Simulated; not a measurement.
## In2S (model cell, started as antifluorite): a soft mode frozen in

Aim: this structure of In2S (model cell, started as antifluorite) is to be tested for unstable modes, and one is followed downhill.

Main program and level: unnamed code; DFT PBEsol, scalar-relativistic, plane waves, PAW.

The structure was built from a prototype and need not be the compound's stable phase.

## Step 1: Starting point

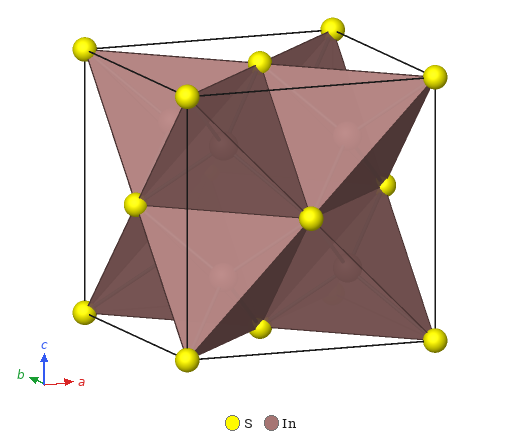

The cell as given, slightly off an axis (sulfur yellow, indium brown). This picture shows the conventional cell, with its axes. Some periodic images of atoms are drawn too.

## Step 2: Response at finite wavevector

The cell comes from relaxations at this level that are not shown. Stability and thermal properties need the whole zone. Linear response on a 2×2×2 q mesh gives force constants as far as a supercell of that size would.

Contents of input.yaml:

```yaml
crystal:
  lattice:
    - [0.0, 3.4890740757, 3.4890740757]
    - [3.4890740757, 0.0, 3.4890740757]
    - [3.4890740757, 3.4890740757, 0.0]
  atoms:
    - { symbol: S, position: [0.0, 0.0, 0.0] }
    - { symbol: In, position: [0.25, 0.25, 0.25] }
    - { symbol: In, position: [0.75, 0.75, 0.75] }
kpoints:
  mp_grid: { grid: [10, 10, 10] }
hamiltonian:
  xc: pbesol
scf:
  occupations: { method: methfessel_paxton, width: 0.15 }
output:
  eigenvalues: true
phonons:
  method: dfpt
  qmesh: [2, 2, 2]
  temperatures: { t_max: 1000, t_step: 50 }
  qpath:
    path:
      - [[0.0, 0.0, 0.0], [0.5, 0.0, 0.5], [0.625, 0.25, 0.625]]
      - [[0.375, 0.375, 0.75], [0.0, 0.0, 0.0], [0.5, 0.5, 0.5], [0.5, 0.25, 0.75], [0.5, 0.0, 0.5]]
    npoints: 10
```

Launch:

```sh
> dft run input.yaml --threads 4 --pin off --max-ram 7168MiB --backend cpu --events-out ev --progress --plain --runs-dir out
```

Numbers of over 12 decimals in the logs are rounded to 6 here.

The program printed:

```text
Warning: phonons: the dynamical matrix that this run interpolates holds no multipole term above the dipole-dipole one, and a site of this crystal is no centre of inversion, so its interpolated transverse optical and acoustic branches and sound speeds can stay off near Gamma, and the density of states and the thermodynamics with them. What a run solves at a wave vector of phonons.qpoints, Gamma apart, where the deck admits one, is free of this, and under fd what a larger phonons.supercell samples
Engine: dft, x86_64-unknown-linux-gnu
Pseudopotentials: kind: paw
Pseudopotential: S, paw, valence charge 6, recommended cutoff 420 eV (normal), S.paw
Pseudopotential: In, paw, valence charge 13, recommended cutoff 420 eV (normal), In.paw
Functional definition: PBEsol
  exchange = pbesol_x
  correlation = pbesol_c
Crystal: 3 atoms, lattice volume = 84.949 Å³
Basis set: ecut = 420 eV, 1639 PW (Γ), exchange–correlation on 72×72×72 points (8 copies of the dense FFT grid, shifted against one another)
Bands: 20, of which v1, the nominal top of the filled ones, is band 16 counted from 1 (15 counted from 0)
Symmetry: 48 space group operations
k-points: 47 of 1000
Non-local potential: S, projectors of the file, l = 0: 2, l = 1: 2, l = 2: 2
Non-local potential: In, projectors of the file, l = 0: 2, l = 1: 2, l = 2: 2, l = 3: 2
PAW form: soft (Blöchl's): semilocal exchange-correlation on the pseudo side does not see the compensation charge
PAW frozen core: S, regenerated for the run's functional, and the local potential with it (the file was generated under x = pbe(κ = 0.804, μ = 0.219515), c = pbe(β = 0.066725))
PAW frozen core: In, regenerated for the run's functional, and the local potential with it (the file was generated under x = pbe(κ = 0.804, μ = 0.219515), c = pbe(β = 0.066725))
PAW one-centre angular grid: S, 110 points (default); XC on 64 Gauss nodes
PAW one-centre angular grid: In, 590 points (default); XC on 64 Gauss nodes
Initial density: superposition of atomic densities (neutral atoms: chi_scale 0, normalization atom), corrected by the library's trained network
Initial wavefunctions: pseudopotential atomic-orbital guess
Functional: x = pbesol(κ = 0.804, μ = 0.123457), c = pbesol(β = 0.046)
SCF iter   1: F=—  HF=-11935.738572 eV  |F-HF|=—  |Δ(HF+E_count)|=         —  Δρ=4.09e-3  dr2=2.52e-2  ethr=1.77e-3  ⟨swp⟩=5.2  Hψ=4302  notcnv=0
preconditioner: auto → Kerker (q_TF=auto, 2.319 Å⁻¹)  [metal: Δε(μ)=0.072 eV  Ē_g=13.265 eV  σ=0.150 eV  W_gap=0.39  n_scr=14 (ndim 8)  ℏωp=22.8 eV  f_vac=0.034  D(μ)=0.63/eV (n_scr^D=0)]
SCF iter   2: F=—  HF=-11935.730634 eV  |F-HF|=—  |Δ(HF+E_count)|=   7.94e-3  S|Δr|=    0.00e0  Δρ=1.65e-3  dr2=3.15e-3  ethr=7.87e-5  ⟨swp⟩=1.1  Hψ=1319  notcnv=0
SCF iter   3: F=—  HF=-11935.730196 eV  |F-HF|=—  |Δ(HF+E_count)|=   4.38e-4  S|Δr|=    0.00e0  Δρ=4.26e-4  dr2=1.93e-4  ethr=9.86e-6  ⟨swp⟩=2.2  Hψ=1694  notcnv=0
SCF iter   4: F=—  HF=-11935.730278 eV  |F-HF|=—  |Δ(HF+E_count)|=   8.26e-5  S|Δr|=    0.00e0  Δρ=2.28e-4  dr2=8.17e-5  ethr=6.04e-7  ⟨swp⟩=2.2  Hψ=1091  notcnv=0
SCF iter   5: F=—  HF=-11935.730362 eV  |F-HF|=—  |Δ(HF+E_count)|=   8.42e-5  S|Δr|=    0.00e0  Δρ=8.14e-5  dr2=1.56e-5  ethr=2.55e-7  ⟨swp⟩=2.0  Hψ=1165  notcnv=0
SCF iter   6: F=—  HF=-11935.730381 eV  |F-HF|=—  |Δ(HF+E_count)|=   1.82e-5  S|Δr|=    0.00e0  Δρ=2.28e-5  dr2=9.13e-7  ethr=4.86e-8  ⟨swp⟩=2.0  Hψ=1164  notcnv=0
SCF iter   7: F=—  HF=-11935.730375 eV  |F-HF|=—  |Δ(HF+E_count)|=   5.09e-6  S|Δr|=    0.00e0  Δρ=4.58e-6  dr2=1.60e-8  ethr=2.85e-9  ⟨swp⟩=2.0  Hψ=1141  notcnv=0
SCF iter   8: F=—  HF=-11935.730375 eV  |F-HF|=—  |Δ(HF+E_count)|=   1.40e-8  S|Δr|=    0.00e0  Δρ=7.47e-7  dr2=3.37e-10  ethr=5.01e-11  ⟨swp⟩=2.0  Hψ=1210  notcnv=0
SCF iter   9: F=—  HF=-11935.730375 eV  |F-HF|=—  |Δ(HF+E_count)|=   1.14e-9  S|Δr|=    0.00e0  Δρ=1.69e-7  dr2=1.63e-11  ethr=1.05e-12  ⟨swp⟩=2.2  Hψ=1518  notcnv=0
SCF iter  10: F=-11935.730375 eV  HF=-11935.730375 eV  |F-HF|=7.28e-12  |Δ(HF+E_count)|=  2.73e-11  S|Δr|=    0.00e0  Δρ=1.91e-8  dr2=2.38e-13  ethr=1.00e-12  ⟨swp⟩=5.1  Hψ=4026  notcnv=0
SCF 1 converged in 10 iterations: F = -11935.730375 eV  dr2 = 2.38e-13
  greatest PAW one-centre occupation: 0.983 electrons in one spin orbital (limit 2), on the In atom at site 2 (counted from 0), in its partial waves of l = 2
Initial density: read from a saved state, or passed on in memory by an earlier SCF of this step, an earlier step, the calling program or the single point that the run made first
iter 1 solved again at ethr=2.86e-7 eV; its pass at ethr=3.10e-3 eV (dr2=9.16e-5 eV) is discarded
SCF iter   1: F=—  HF=-11935.730373 eV  |F-HF|=—  |Δ(HF+E_count)|=         —  Δρ=1.83e-6  dr2=1.44e-9  ethr=2.86e-7  ⟨swp⟩=2.4  Hψ=6477  notcnv=0
eigensolver tolerance schedule: the retry pair's looser diagonalisation over-reported the residual by 63774.59 of it (diagonalisation noise at an unbounded share of the residual, at the tolerance the schedule requests for it); recorded, not acted on — ethr = c·dr2/N_el stays at c = 1.0e-1
preconditioner: auto → Kerker (q_TF=auto, 2.319 Å⁻¹)  [metal: Δε(μ)=0.052 eV  Ē_g=13.300 eV  σ=0.150 eV  W_gap=0.28  n_scr=14 (ndim 8)  ℏωp=22.8 eV  f_vac=0.042  D(μ)=0.69/eV (n_scr^D=0)]
SCF iter   2: F=—  HF=-11935.730375 eV  |F-HF|=—  |Δ(HF+E_count)|=   2.36e-6  S|Δr|=    0.00e0  Δρ=1.26e-6  dr2=7.59e-10  ethr=4.49e-12  ⟨swp⟩=3.6  Hψ=2459  notcnv=0
SCF iter   3: F=—  HF=-11935.730375 eV  |F-HF|=—  |Δ(HF+E_count)|=  3.27e-10  S|Δr|=    0.00e0  Δρ=7.51e-7  dr2=2.60e-10  ethr=2.37e-12  ⟨swp⟩=2.0  Hψ=1494  notcnv=0
SCF iter   4: F=—  HF=-11935.730375 eV  |F-HF|=—  |Δ(HF+E_count)|=  1.35e-10  S|Δr|=    0.00e0  Δρ=3.53e-7  dr2=5.41e-11  ethr=1.00e-12  ⟨swp⟩=2.8  Hψ=1538  notcnv=0
SCF iter   5: F=—  HF=-11935.730375 eV  |F-HF|=—  |Δ(HF+E_count)|=  5.46e-12  S|Δr|=    0.00e0  Δρ=2.91e-7  dr2=3.68e-11  ethr=1.00e-12  ⟨swp⟩=1.0  Hψ=940  notcnv=0
SCF iter   6: F=-11935.730375 eV  HF=-11935.730375 eV  |F-HF|=1.82e-12  |Δ(HF+E_count)|=  2.00e-11  S|Δr|=    0.00e0  Δρ=1.29e-7  dr2=7.12e-12  ethr=1.00e-12  ⟨swp⟩=1.0  Hψ=2068  notcnv=0
SCF 2 converged in 6 iterations: F = -11935.730375 eV  dr2 = 7.12e-12
phonons: the bands overlap, so this run is a metal and interpolates without the dipole-dipole term. If the crystal is really an insulator or semiconductor, its LO-TO splitting is missing
NSCF: frozen V_eff on 47 k-points
NSCF: frozen V_eff on 102 k-points
DFPT response loops at q = (0, 0, 0) (fractional): preconditioner auto → Kerker (q_TF=auto, 2.319 Å⁻¹) (partly filled bands, converged f_vac=0.042); β = 1.00, the filter's whole step (`scf.mixing.beta` (0.50) is not read by the response loops under this deck's `scf.mixing.preconditioner`; to damp them name `kerker` or `kerker_dos`, under which they read `scf.mixing.beta`, and type it under 1.00, their step now; both keys bind the ground state too); Broyden in place of MSR1
NSCF: frozen V_eff on 564 k-points
DFPT response loops at q = (0, 0, -0.5) (fractional): mixed as the last ones told, above
NSCF: frozen V_eff on 342 k-points
DFPT response loops at q = (0, -0.5, -0.5) (fractional): mixed as the last ones told, above
SCF converged after 10 iterations
Stability not checked: this state was not tested for a lower state beside it, because cold or Methfessel-Paxton smearing, or corrected tetrahedra, fill the levels in a way that the test cannot read (fill_not_monotonic; see scf.lower_state_search)
Free energy (F): -11935.730375 eV
Harris-Foulkes:  -11935.730375 eV  (|F-HF|=7.28e-12)
Internal energy: -11935.729741 eV  (E = F + TS)
E sigma→0 (E₀):  -11935.730217 eV
Entropy (-TS):   -0.000634 eV (-0.211 meV/atom)
Fermi energy:    7.432970 eV
Step filling:    the computed levels leave a gap of 0.0522 eV = 0.3 smearing widths at the electron count; against every level under it full and every level over it empty, smearing changes F+E_penalty+E_count by +0.252 meV and its σ→0 estimate by +0.411 meV
--- Per-component energies (eV) ---
  E_band       = -115.223994
  E_kinetic    = 585.137893
  E_local      = -2640.752872  (includes V_loc(G=0)·N_el)
  E_nonlocal   = 763.763271
  E_hartree    = 1029.774849
  E_xc         = -523.855886
  E_vxc        = -287.253060  (∫ρ·V_xc dr)
  E_paw        = -8742.937674  (= ΣΔE_a)
  E_vpaw       = -595.668977  (= ΣTr[D̂ρ^β])
  E_aug_tail   = 0.000052  (compensation charges beyond the density's cutoff)
  E_ewald      = -2407.393128
  E_core_change = 0.533754  (= ΣΔE_core)
  E_smearing   = -0.000634  (= −TS)
  E_closure    = -0.000000  (closes the sum)
  Σ components = -11935.730375   (vs F -11935.730375, Δ=0.00e0)
--- Band table (eV; the first three rows and the last of 47) ---
  k-point 0: bands = [... 12 lower, 4.4537, 4.4537, 4.4537, 6.4965, 7.8604, 7.8604, 7.8604, 12.4343]
  k-point 1: bands = [... 12 lower, 4.3980, 4.3980, 4.4684, 6.0423, 7.9846, 7.9846, 8.6340, 11.9524]
  k-point 2: bands = [... 12 lower, 4.1225, 4.2675, 4.2675, 6.0691, 8.2732, 8.2732, 9.6566, 11.4460]
  k-point 46: bands = [... 12 lower, 1.6815, 2.9957, 5.9988, 7.0590, 7.3402, 8.5855, 10.8945, 11.5588]
--- Phonons (Γ-DFPT): 2 representative perturbations + reference (Σ response iterations 6) ---
  ASR residual: 4.203e-5 → 0.000e0 eV/Å²; symmetrization residual: 3.548e-6 eV/Å²
  ASR residual per site (eV/Å²): 1.03e-5 4.20e-5 4.20e-5
  Γ frequencies (cm⁻¹): 0.00 0.00 0.00 80.55 80.55 80.55 119.76 119.76 119.76
--- Phonons (arbitrary-q DFPT): 3 irreducible q on the 2×2×2 mesh ---
  q = [0.0000, 0.0000, 0.0000] (star 1, of the zone-centre solve; hermiticity 4.08e-6, symmetrization 7.23e-12): -0.00 -0.00 0.00 80.55 80.55 80.55 119.76 119.76 119.76
  q = [0.0000, 0.0000, -0.5000] (star 4, 2 solved perturbations on 282 of 1000 k-point pairs; hermiticity 3.98e-6, symmetrization 8.36e-12): -119.58 -52.21 -52.21 61.76 61.76 70.67 78.71 101.11 101.11
  q = [0.0000, -0.5000, -0.5000] (star 3, 4 solved perturbations in 546 linear systems a pass and spin channel, the states on 171 of 1000 k-point pairs; hermiticity 6.23e-6, symmetrization 2.83e-12): -131.30 -131.30 34.55 39.39 39.39 59.41 84.70 100.97 100.97
  sum rule: each row above includes the acoustic sum rule's correction from the zone centre's row sums; it moved no ω² by more than (0.32 cm⁻¹)²
  mesh force constants: q→R imaginary residual 4.62e-17; ASR residual 4.203e-5 → 0.000e0 eV/Å²; symmetrization residual 1.776e-15 eV/Å²
  interpolated dispersion: 62 rows × 9 modes
  density of states and harmonic sums: on the 16×16×16 q-mesh, interpolated from the force constants of a 2×2×2 supercell (no non-analytic term)
  largest difference from the sums on the solved wave vectors: F 1.83e-2 eV, S 3.19e-5 and C_V 1.36e-5 eV/K
  zero-point energy: 0.028854 eV/cell   skipped modes (ω ≤ 0): 394, of them read as no rigid motion or as one in doubt: 391 (2.782e0 modes/cell left out, lowest -131.30 cm⁻¹)   left out of the sums: 3.09e-1 of the cell's modes: C_V's classical limit lies that fraction below 3 k_B per atom; for a crystal, a wire or a layer, F and S can be off by more, and a phonons.interpolated_qmesh denser along its periods is the remedy for the sampling
```

Elapsed: 48 s, on 4 threads of Intel Xeon 6975P-C (Granite Rapids), shared host; peak memory 1.5 GiB; 2.9 min of CPU time.

In the SCF lines HF is the Harris–Foulkes energy and dr2 the Hartree energy of the density residual, in eV; the loop may stop once dr2 is under the threshold and the program's other checks hold. Hψ counts applications of the Hamiltonian.

This step gave:

```yaml
volume_per_atom: 28.32 Å³
gap_on_the_k_mesh: 0 eV
sum_rule_residual_before_enforcement: 4.20e-5 eV/Å²
lowest_frequency_on_the_path: -131.3 cm⁻¹
point_group: m-3m
highest_frequency_on_the_path_or_at_a_solved_wavevector: 119.8 cm⁻¹
highest_optical_mode_at_the_zone_centre_no_lo_to_term: 119.8 cm⁻¹
lowest_optical_zone_centre_mode: 80.55 cm⁻¹
lowest_mode_on_the_q_mesh_acoustic_modes_at_gamma_apart: -131.3 cm⁻¹
```

Frequencies (cm⁻¹) solved at each irreducible wavevector; negative means imaginary. Frequencies by wavevector, by row:

```
q in reciprocal lattice units  star  mode 1  mode 2  mode 3  mode 4  mode 5  mode 6  mode 7  mode 8  mode 9
                        0 0 0     1       0       0       0    80.5    80.5    80.5   119.8   119.8   119.8
                     0 0 -0.5     4  -119.6   -52.2   -52.2    61.8    61.8    70.7    78.7   101.1   101.1
                  0 -0.5 -0.5     3  -131.3  -131.3    34.5    39.4    39.4    59.4    84.7     101     101
```

Interpolated from a 2×2×2 q mesh. Phonon branches along the path, in cm⁻¹:

```
    point  branch 1  branch 2  branch 3  branch 4  branch 5  branch 6  branch 7  branch 8  branch 9
        Γ         0         0         0        80        80        80       120       120       120
        X      -131      -131        35        39        39        59        85       101       101
        U      -128      -109       -55        35        47        72        87        93        98
jump to K      -128      -109       -55        35        47        72        87        93        98
        Γ         0         0         0        80        80        80       120       120       120
        L      -120       -52       -52        62        62        71        79       101       101
        W      -130       -88       -88        32        43        84        84        88        98
        X      -131      -131        35        39        39        59        85       101       101
```

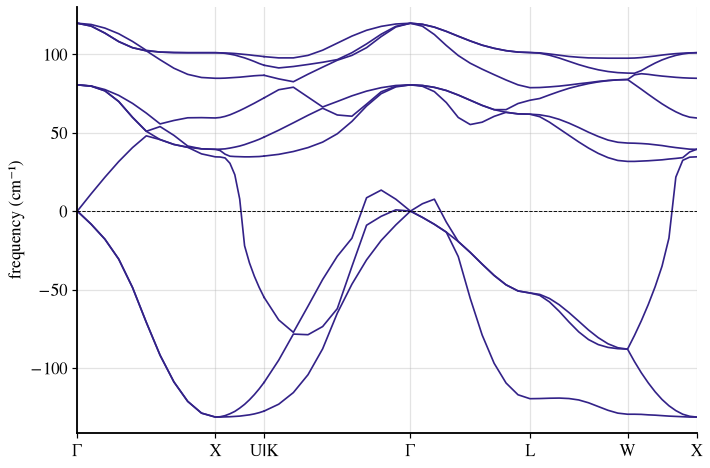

Phonon branches along the path.

Symmetry leaves 3 wavevectors to solve. The lowest mode among them, the acoustic zeros apart, lies at q = (0, -0.5, -0.5) and is imaginary, 131.3i cm⁻¹, so the energy falls along it.

## Step 3: The mode frozen in, largest atomic shift 0 Å

The mode followed lies at q = (0, -0.5, -0.5) with frequency 131.3i cm⁻¹ and is 2-fold degenerate, the softest among the wavevectors solved. At small amplitude the distorted cell has space group no. 63 by a symmetry search on the positions. The undistorted cell that holds it gives the zero of energy on the same k mesh.

System of this step: In2S (model cell, started as antifluorite). It takes space group Fm-3m (No. 225, cubic). Conventional cell: a = 6.978 Å, b = 6.978 Å, c = 6.978 Å, α = 90.00°, β = 90.00°, γ = 90.00°. Nearest to S lie 8 In at 3.02 Å. In has 4 S at 3.02 Å nearest. Farther neighbours and most contacts between anions are not listed.

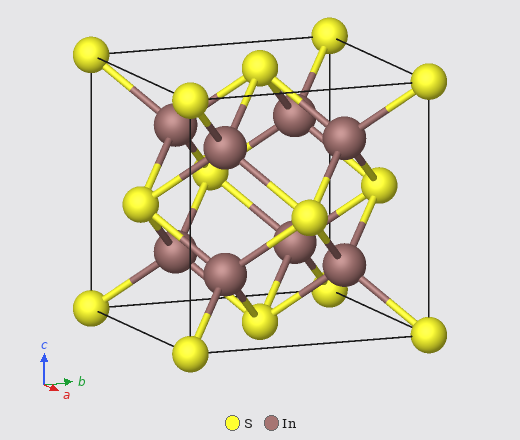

The cell of this step (sulfur yellow, indium brown). Some periodic images of atoms are drawn too.

Contents of input.yaml:

```yaml
crystal:
  lattice:
    - [0.0, -3.4890740757, -3.4890740757]
    - [0.0, 3.4890740757, -3.4890740757]
    - [6.9781481514, 0.0, 0.0]
  atoms:
    - { symbol: S, position: [0.5, 0.5, 0.5] }
    - { symbol: S, position: [0.0, 0.0, 0.0] }
    - { symbol: In, position: [0.0, 0.5, 0.75] }
    - { symbol: In, position: [0.5, 0.0, 0.25] }
    - { symbol: In, position: [1.0, 0.5, 0.25] }
    - { symbol: In, position: [0.5, 0.0, 0.75] }
kpoints:
  mp_grid: { grid: [6, 6, 6] }
hamiltonian:
  xc: pbesol
scf:
  occupations: { method: methfessel_paxton, width: 0.15 }
output:
  forces: true
  stress: true
  eigenvalues: true
```

The program printed:

```text
[...]
Crystal: 6 atoms, lattice volume = 169.899 Å³
Basis set: ecut = 420 eV, 3299 PW (Γ), exchange–correlation on 72×72×96 points (8 copies of the dense FFT grid, shifted against one another)
Bands: 39, of which v1, the nominal top of the filled ones, is band 32 counted from 1 (31 counted from 0)
Symmetry: 32 space group operations
[...]
k-points: 40 of 216
[...]
k-point 0: bands = [... 28 lower, 4.4613, 4.4613, 6.1481, 6.4956, 7.8595, 7.8595, 7.8627, 7.9771, ... 3 higher]
  k-point 1: bands = [... 28 lower, 4.3470, 4.6392, 5.9677, 6.1496, 7.9824, 8.0085, 8.0085, 8.5928, ... 3 higher]
  k-point 2: bands = [... 28 lower, 4.2342, 5.0815, 5.2404, 6.0053, 8.2157, 8.4011, 8.4011, 9.5618, ... 3 higher]
  k-point 39: bands = [... 28 lower, 6.5673, 6.5673, 6.5673, 6.5673, 7.7188, 7.7188, 8.1616, 8.1616, ... 3 higher]
[key lines of the parts left out:]
SCF converged after 6 iterations
Free energy (F): -23871.465250 eV
Fermi energy:    7.376641 eV
P = ⅓ Tr σ = 0.0324 GPa (0.324 kbar)
```

The job ended after 2.5 s (4 threads; peak memory 0.63 GiB).

This step gave:

* pressure: 0.03238 GPa
* energy from the undistorted cell: 0 meV/atom

The run ends at a pressure of 0.03 GPa.

## Step 4: The mode frozen in, largest atomic shift 0.6 Å

The atoms are moved along the unstable eigenvector, the largest shift by 0.6 Å, with the cell fixed.

input.yaml, the sections that differ from step 3:

```yaml
crystal:
  lattice:
    - [0.0, -3.4890740757, -3.4890740757]
    - [0.0, 3.4890740757, -3.4890740757]
    - [6.9781481514, 0.0, 0.0]
  atoms:
    - { symbol: S, position: [0.5859826973, 0.5859826973, 0.5] }
    - { symbol: S, position: [-0.0859826973, -0.0859826973, 0.0] }
    - { symbol: In, position: [0.0110413131, 0.4889586869, 0.75] }
    - { symbol: In, position: [0.4889586869, 0.0110413131, 0.25] }
    - { symbol: In, position: [1.0110413131, 0.4889586869, 0.25] }
    - { symbol: In, position: [0.4889586869, 0.0110413131, 0.75] }
# kpoints, hamiltonian, scf, output: as in step 3
```

The program printed:

```text
[...]
Crystal: 6 atoms, lattice volume = 169.899 Å³
Basis set: ecut = 420 eV, 3299 PW (Γ), exchange–correlation on 72×72×96 points (8 copies of the dense FFT grid, shifted against one another)
Bands: 39, of which v1, the nominal top of the filled ones, is band 32 counted from 1 (31 counted from 0)
Symmetry: 8 space group operations
[...]
k-points: 52 of 216
[...]
k-point 0: bands = [... 28 lower, 4.5091, 5.9961, 6.2320, 6.2381, 6.3172, 7.2974, 7.9361, 10.0883, ... 3 higher]
  k-point 1: bands = [... 28 lower, 4.5929, 5.6531, 5.8450, 5.8554, 7.1138, 7.9148, 8.1112, 9.9662, ... 3 higher]
  k-point 2: bands = [... 28 lower, 4.9148, 5.3370, 5.4638, 5.5812, 8.0696, 8.5119, 8.8285, 9.6817, ... 3 higher]
  k-point 51: bands = [... 28 lower, 5.4597, 5.4597, 6.4645, 6.4645, 7.6057, 7.6057, 9.4097, 9.4097, ... 3 higher]
[key lines of the parts left out:]
SCF converged after 7 iterations
Free energy (F): -23871.898787 eV
Fermi energy:    7.250360 eV
P = ⅓ Tr σ = -0.2747 GPa (-2.747 kbar)
```

The job ended after 3.7 s (4 threads; peak memory 0.69 GiB; 13 s of CPU time).

This step gave:

- pressure: -0.2747 GPa
- energy from the undistorted cell: -72.33 meV/atom

The energy, extrapolated to zero smearing, is -72.33 meV/atom against the undistorted cell.

The run ends at a pressure of -0.27 GPa, with forces up to 0.39 eV/Å.

[end of part 1 of 3]

[Logs are printed without paths, hosts, clocks, repeated set-up lines and the standing remarks that a program may print on its own settings, such as how far it seeks lower states.]

[Hosts, paths, dates, database ids (printed as entryN), source tags and the programs' standing remarks are cut or masked in the printed files.]
